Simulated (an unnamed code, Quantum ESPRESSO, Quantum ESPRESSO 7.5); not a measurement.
# C chain with a N atom on top of one atom: ballistic transmission

Aim: the zero-bias transmission with pwcond for this junction: C chain with a N atom on top of one atom.

Method: plane-wave DFT, PBE, GBRV ultrasoft pseudopotentials (cross-check by the unnamed code with PAW datasets), in Quantum ESPRESSO 7.5.

## Step 1: Set-up

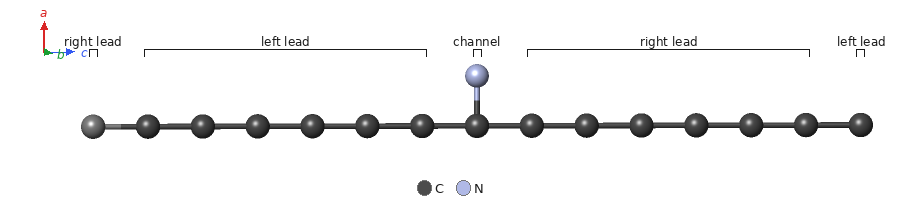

The cell as given, from the side, with the c axis across the page (carbon dark grey, nitrogen light blue). Some periodic images of atoms are drawn too.

The cell holds 14 atoms: 13 C and 1 N. Its edges and angles: a = 7.500 Å, b = 7.500 Å, c = 16.640 Å, α = 90.0°, β = 90.0°, γ = 90.0°. Regions: left lead, 6 atoms (6 C); channel, 2 atoms (1 C and 1 N); right lead, 6 atoms (6 C). Vacuum lies along a and b. The structure is stacked along c, and the current runs across the ab planes.

This run has no spin polarisation although its electron count is odd. A spin-polarised state was not tried and may lie lower.

## Step 2: Self-consistent run

One periodic cell holds a stretch of lead, the junction and more lead; the atoms stay as built.

Input file scf.in:

```
&control
  prefix = 'scf'
  outdir = './out'
  pseudo_dir = './pseudo'
  calculation = 'scf'
  tprnfor = .true.
/
&system
  ibrav = 0
  nat = 14
  ntyp = 2
  ecutwfc = 34
  ecutrho = 170
  occupations = 'smearing'
  smearing = 'mv'
  degauss = 0.01
/
&electrons
  conv_thr = 1e-07
  mixing_beta = 0.25
  electron_maxstep = 120
  mixing_mode = 'local-TF'
/
ATOMIC_SPECIES
  C   12.0110  c_pbe_v1.2.uspp.F.UPF
  N   14.0070  n_pbe_v1.2.uspp.F.UPF
CELL_PARAMETERS angstrom
  7.50000000000000 0.00000000000000 0.00000000000000
  0.00000000000000 7.50000000000000 0.00000000000000
  0.00000000000000 0.00000000000000 16.64000000000000
ATOMIC_POSITIONS crystal
  C   0.500000000000 0.500000000000 0.000000000000
  C   0.500000000000 0.500000000000 0.076923076923
  C   0.500000000000 0.500000000000 0.153846153846
  C   0.500000000000 0.500000000000 0.230769230769
  C   0.500000000000 0.500000000000 0.307692307692
  C   0.500000000000 0.500000000000 0.384615384615
  C   0.500000000000 0.500000000000 0.461538461538
  N   0.654120000000 0.500000000000 0.461538461538
  C   0.500000000000 0.500000000000 0.538461538462
  C   0.500000000000 0.500000000000 0.615384615385
  C   0.500000000000 0.500000000000 0.692307692308
  C   0.500000000000 0.500000000000 0.769230769231
  C   0.500000000000 0.500000000000 0.846153846154
  C   0.500000000000 0.500000000000 0.923076923077
K_POINTS automatic
  1 1 3 0 0 0
```

Started as:

```sh
$ OMP_NUM_THREADS=1 mpirun -n 2 pw.x -nk 1 -in scf.in > scf.out
```

What it wrote:

```text
Program PWSCF v.7.5 starts
[citation notice left out]

     Parallel version (MPI & OpenMP), running on       2 processor cores
     Number of MPI processes:                 2
     Threads/MPI process:                     1

     MPI processes distributed on     1 nodes
[...]
Current dimensions of program PWSCF are:
     Max number of different atomic species (ntypx) = 10
     Max number of k-points (npk) =  40000
     Max angular momentum in pseudopotentials (lmaxx) =  4
     Message from routine setup:
     using ibrav=0 with symmetry is DISCOURAGED, use correct ibrav instead

     R & G space division:  proc/nbgrp/npool/nimage =       2
     Subspace diagonalization in iterative solution of the eigenvalue problem:
     a serial algorithm will be used

     Parallelization info
     --------------------
     sticks:   dense  smooth     PW     G-vecs:    dense   smooth      PW
     Min        1354    1088    276               118238    84548   10918
     Max        1355    1089    277               118249    84553   10925
     Sum        2709    2177    553               236487   169101   21843

     Using Slab Decomposition

     bravais-lattice index     =            0
     lattice parameter (alat)  =      14.1729  a.u.
     unit-cell volume          =    6316.4411 (a.u.)^3
     number of atoms/cell      =           14
     number of atomic types    =            2
     number of electrons       =        57.00
     number of Kohn-Sham states=           35
     kinetic-energy cutoff     =      34.0000  Ry
     charge density cutoff     =     170.0000  Ry
     scf convergence threshold =      1.0E-07
     mixing beta               =       0.2500
     number of iterations used =            8  local-TF  mixing
     Exchange-correlation= SLA  PW   PBE  PBE
                           (   1   4   3   4   0   0   0)

     celldm(1)=  14.172946  celldm(2)=   0.000000  celldm(3)=   0.000000
     celldm(4)=   0.000000  celldm(5)=   0.000000  celldm(6)=   0.000000

     crystal axes: (cart. coord. in units of alat)
               a(1) = (   1.000000   0.000000   0.000000 )
               a(2) = (   0.000000   1.000000   0.000000 )
               a(3) = (   0.000000   0.000000   2.218667 )

     reciprocal axes: (cart. coord. in units 2 pi/alat)
               b(1) = (  1.000000  0.000000  0.000000 )
               b(2) = (  0.000000  1.000000  0.000000 )
               b(3) = (  0.000000  0.000000  0.450721 )

     PseudoPot. # 1 for C  read from file:
     ./pseudo/c_pbe_v1.2.uspp.F.UPF
     Pseudo is Ultrasoft + core correction, Zval =  4.0
     Generated by new atomic code, or converted to UPF format
     Using radial grid of  721 points,  4 beta functions with:
                l(1) =   0
                l(2) =   0
                l(3) =   1
                l(4) =   1
     Q(r) pseudized with  8 coefficients,  rinner =    1.100   1.100   1.100

     PseudoPot. # 2 for N  read from file:
     ./pseudo/n_pbe_v1.2.uspp.F.UPF
     Pseudo is Ultrasoft + core correction, Zval =  5.0
     Generated by new atomic code, or converted to UPF format
     Using radial grid of  729 points,  4 beta functions with:
                l(1) =   0
                l(2) =   0
                l(3) =   1
                l(4) =   1
     Q(r) pseudized with  8 coefficients,  rinner =    0.900   0.900   0.900

     atomic species   valence    mass     pseudopotential
     C                 4.00    12.01100     C ( 1.00)
     N                 5.00    14.00700     N ( 1.00)

      2 Sym. Ops. (no inversion) found

   Cartesian axes

     site n.     atom                  positions (alat units)
         1        C      tau(   1) = (   0.5000000   0.5000000   0.0000000  )
         2        C      tau(   2) = (   0.5000000   0.5000000   0.1706667  )
         3        C      tau(   3) = (   0.5000000   0.5000000   0.3413333  )
         4        C      tau(   4) = (   0.5000000   0.5000000   0.5120000  )
         5        C      tau(   5) = (   0.5000000   0.5000000   0.6826667  )
         6        C      tau(   6) = (   0.5000000   0.5000000   0.8533333  )
         7        C      tau(   7) = (   0.5000000   0.5000000   1.0240000  )
         8        N      tau(   8) = (   0.6541200   0.5000000   1.0240000  )
         9        C      tau(   9) = (   0.5000000   0.5000000   1.1946667  )
        10        C      tau(  10) = (   0.5000000   0.5000000   1.3653333  )
        11        C      tau(  11) = (   0.5000000   0.5000000   1.5360000  )
        12        C      tau(  12) = (   0.5000000   0.5000000   1.7066667  )
        13        C      tau(  13) = (   0.5000000   0.5000000   1.8773333  )
        14        C      tau(  14) = (   0.5000000   0.5000000   2.0480000  )

     number of k points=     2  Marzari-Vanderbilt smearing, width (Ry)=  0.0100
                       cart. coord. in units 2pi/alat
        k(    1) = (   0.0000000   0.0000000   0.0000000), wk =   0.6666667
        k(    2) = (   0.0000000   0.0000000   0.1502404), wk =   1.3333333

     Dense  grid:   236487 G-vectors     FFT dimensions: (  60,  60, 135)

     Smooth grid:   169101 G-vectors     FFT dimensions: (  54,  54, 120)

     Estimated max dynamical RAM per process >     250.18 MB

     Estimated total dynamical RAM >     500.35 MB

     Initial potential from superposition of free atoms

     starting charge      56.9995, renormalised to      57.0000

     negative rho (up, down):  5.467E-05 0.000E+00
     Starting wfcs are   56 randomized atomic wfcs

     total cpu time spent up to now is        1.2 secs

     per-process dynamical memory:   103.8 Mb

     Self-consistent Calculation

     iteration #  1     ecut=    34.00 Ry     beta= 0.25
     Davidson diagonalization with overlap
     ethr =  1.00E-02,  avg # of iterations =  2.0

     negative rho (up, down):  3.469E-08 0.000E+00

     total cpu time spent up to now is        3.6 secs

     total energy              =    -168.72699607 Ry
     estimated scf accuracy    <       1.84390606 Ry

     iteration #  2     ecut=    34.00 Ry     beta= 0.25
[...]
total energy              =    -167.87355246 Ry
     estimated scf accuracy    <       1.36478839 Ry

     iteration #  3     ecut=    34.00 Ry     beta= 0.25
[...]
total energy              =    -168.14419239 Ry
     estimated scf accuracy    <       0.14231507 Ry

     iteration #  4     ecut=    34.00 Ry     beta= 0.25
[...]
total energy              =    -168.11924893 Ry
     estimated scf accuracy    <       0.09768044 Ry

     iteration #  5     ecut=    34.00 Ry     beta= 0.25
[...]
total energy              =    -168.12066420 Ry
     estimated scf accuracy    <       0.02400246 Ry

     iteration #  6     ecut=    34.00 Ry     beta= 0.25
[...]
total energy              =    -168.12076018 Ry
     estimated scf accuracy    <       0.01352842 Ry

     iteration #  7     ecut=    34.00 Ry     beta= 0.25
[...]
total energy              =    -168.12166246 Ry
     estimated scf accuracy    <       0.00394940 Ry

     iteration #  8     ecut=    34.00 Ry     beta= 0.25
[...]
c_bands:  2 eigenvalues not converged
[...]
negative rho (up, down):  2.006E-03 0.000E+00

[...]
total energy              =    -168.12314749 Ry
     estimated scf accuracy    <       0.00127625 Ry

     iteration #  9     ecut=    34.00 Ry     beta= 0.25
[...]
negative rho (up, down):  3.134E-03 0.000E+00

[...]
total energy              =    -168.12351792 Ry
     estimated scf accuracy    <       0.00035578 Ry

     iteration # 10     ecut=    34.00 Ry     beta= 0.25
[...]
negative rho (up, down):  1.851E-03 0.000E+00

[...]
total energy              =    -168.12355919 Ry
     estimated scf accuracy    <       0.00012461 Ry

     iteration # 11     ecut=    34.00 Ry     beta= 0.25
[...]
negative rho (up, down):  1.029E-03 0.000E+00

[...]
total energy              =    -168.12362141 Ry
     estimated scf accuracy    <       0.00001849 Ry

     iteration # 12     ecut=    34.00 Ry     beta= 0.25
[...]
negative rho (up, down):  9.664E-04 0.000E+00

[...]
total energy              =    -168.12364473 Ry
     estimated scf accuracy    <       0.00000353 Ry

     iteration # 13     ecut=    34.00 Ry     beta= 0.25
[...]
negative rho (up, down):  9.034E-04 0.000E+00

[...]
total energy              =    -168.12364222 Ry
     estimated scf accuracy    <       0.00000169 Ry

     iteration # 14     ecut=    34.00 Ry     beta= 0.25
[...]
negative rho (up, down):  1.011E-03 0.000E+00

[...]
total energy              =    -168.12364712 Ry
     estimated scf accuracy    <       0.00000104 Ry

     iteration # 15     ecut=    34.00 Ry     beta= 0.25
[...]
negative rho (up, down):  1.065E-03 0.000E+00

[...]
total energy              =    -168.12364692 Ry
     estimated scf accuracy    <       0.00000087 Ry

     iteration # 16     ecut=    34.00 Ry     beta= 0.25
[...]
negative rho (up, down):  1.054E-03 0.000E+00

[...]
total energy              =    -168.12364698 Ry
     estimated scf accuracy    <       0.00000030 Ry

     iteration # 17     ecut=    34.00 Ry     beta= 0.25
[...]
negative rho (up, down):  1.033E-03 0.000E+00

[...]
total energy              =    -168.12364703 Ry
     estimated scf accuracy    <       0.00000017 Ry

     iteration # 18     ecut=    34.00 Ry     beta= 0.25
[...]
negative rho (up, down):  1.012E-03 0.000E+00

[...]
total energy              =    -168.12364714 Ry
     estimated scf accuracy    <       0.00000017 Ry

     iteration # 19     ecut=    34.00 Ry     beta= 0.25
[...]
negative rho (up, down):  1.001E-03 0.000E+00

[...]
End of self-consistent calculation

          k = 0.0000 0.0000 0.0000 ( 21107 PWs)   bands (ev):

   -26.8323 -19.9042 -19.7243 -19.1666 -19.0888 -17.9657 -17.8318 -16.3252
   -16.2606 -14.8744 -14.6615 -13.8726 -13.2256 -12.7783 -11.6403  -8.8344
    -8.8091  -8.7336  -8.6866  -8.4931  -7.7065  -7.5973  -7.5100  -7.0865
    -5.6264  -5.4174  -5.3291  -4.6417  -3.0151  -2.7364  -2.4053  -1.2301
    -0.7020   0.3612   0.4039

          k = 0.0000 0.0000 0.1502 ( 21174 PWs)   bands (ev):

   -26.8323 -19.9255 -19.6356 -19.4110 -18.7776 -18.3597 -17.4042 -16.8299
   -15.7476 -15.2339 -14.4538 -13.8811 -13.2519 -12.7678 -11.6404  -8.9171
    -8.7876  -8.7817  -8.5124  -8.3376  -8.1371  -7.8227  -7.0534  -6.6755
    -6.3323  -5.8068  -4.6274  -4.2179  -3.6115  -3.0506  -1.8396  -1.5081
    -0.3397   0.2286   0.4137

     the Fermi energy is    -3.5468 ev

!    total energy              =    -168.12364715 Ry
     estimated scf accuracy    <       0.00000006 Ry
     smearing contrib. (-TS)   =      -0.00116595 Ry
     internal energy E=F+TS    =    -168.12248120 Ry

     The total energy is F=E-TS. E is the sum of the following terms:
     one-electron contribution =    -398.14450209 Ry
     hartree contribution      =     205.87940124 Ry
     xc contribution           =     -51.69192382 Ry
     ewald contribution        =      75.83454346 Ry

     convergence has been achieved in  19 iterations

     negative rho (up, down):  1.001E-03 0.000E+00

     Forces acting on atoms (cartesian axes, Ry/au):

     atom    1 type  1   force =     0.00000441    0.00000000    0.04909364
     atom    2 type  1   force =    -0.00031926    0.00000000   -0.05162511
     atom    3 type  1   force =     0.00017063    0.00000000    0.05674651
     atom    4 type  1   force =     0.00453902    0.00000000   -0.06670566
     atom    5 type  1   force =    -0.00453686    0.00000000    0.08574825
     atom    6 type  1   force =    -0.08767302    0.00000000   -0.31628493
     atom    7 type  1   force =    -0.45415874    0.00000000   -0.00008053
     atom    8 type  2   force =     0.62978076    0.00000000   -0.00000190
     atom    9 type  1   force =    -0.08766569    0.00000000    0.31640635
     atom   10 type  1   force =    -0.00453763    0.00000000   -0.08576923
     atom   11 type  1   force =     0.00454017    0.00000000    0.06658194
     atom   12 type  1   force =     0.00017050    0.00000000   -0.05652946
     atom   13 type  1   force =    -0.00031881    0.00000000    0.05143387
     atom   14 type  1   force =     0.00000452    0.00000000   -0.04901372

     Total force =     0.926617     Total SCF correction =     0.000433

[...]
=------------------------------------------------------------------------------=
   JOB DONE.
=------------------------------------------------------------------------------=
```

The job ended after 41 s (2 MPI ranks of Arm Neoverse V2, shared host; peak memory 0.49 GiB; 81 s of CPU time).

Read from the output:

| Property | Result |
| --- | --- |
| free energy | -2287.4387 eV |
| Fermi energy | -3.547 eV |

The program's own clock; routines nest. Time by routine:

| routine | wall time (s) | calls |
| --- | --- | --- |
| PWSCF | 40.26 | 1 |
| electrons | 38.47 | 1 |
| c_bands | 20.48 | 19 |
| cegterg | 20.06 | 38 |
| h_psi | 15.67 | 169 |
| fftw | 14.37 | 7962 |
| vloc_psi | 12.82 | 169 |
| mix_rho | 7.61 | 19 |
| sum_band | 6.22 | 19 |
| ffts | 4.51 | 1809 |
| newd | 2.76 | 20 |
| calbec | 2.07 | 215 |
| v_of_rho | 1.5 | 20 |
| h_psi:calbec | 1.41 | 169 |

The run needed 19 iterations to bring the estimated error under 1e-07 Ry; the largest force on any atom, held or free, is 16.19 eV/Å.

[end of part 1 of 4]

[Logs are printed without paths, hosts, clocks, repeated set-up lines and the standing remarks that a program may print on its own settings, such as how far it seeks lower states.]

[Hosts, paths, dates, database ids (printed as entryN), source tags and the programs' standing remarks are cut or masked in the printed files.]

[Maps of the electrostatic potential energy from the unnamed code leave out the sawtooth potential of an applied field or a dipole correction, so their vacuum need not be flat; planar profiles and work functions include it.]
